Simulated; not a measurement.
# LaN: vibrational heat capacity

LaN (space group F4̄3m, No. 216), a = 5.505 Å. The phonons behind the curve were computed with LDA by density-functional perturbation theory on 4 × 4 × 4 wavevectors (a plane-wave cutoff of 420 eV and 8 × 8 × 8 k-points), at the computed lattice constants.

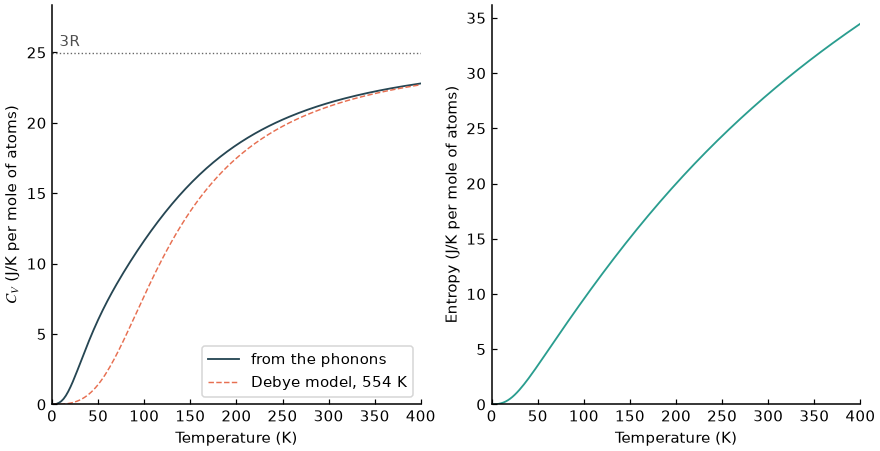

At 300 K the heat capacity is 21.4 J/K per mole of atoms, 86 % of the classical 3R = 24.9. It passes half of the classical value at 109 K. The highest phonon frequency is 531 cm⁻¹, which corresponds to 763 K: far below that temperature the stiffest modes are hardly excited. The dashed line is a Debye model with 554 K, taken from the second moment of the spectrum. It departs most near 65 K, where it is 5.0 J/K lower than the sum over the computed modes. The vibrational entropy at 300 K is 28.1 J/K per mole of atoms. The calculation is harmonic and at constant volume, so a measured heat capacity at constant pressure lies somewhat higher at high temperature.

This is a hypothetical crystal: its structure was drawn up for calculations, not measured.

Cost of the run (DFPT phonons and Raman tensors, LDA, LaN, 2 atoms, k-mesh 8×8×8, cutoff 420 eV, q-mesh 4×4×4): 4.7 min of wall time on 4 threads of Arm Neoverse V2, overloaded host.
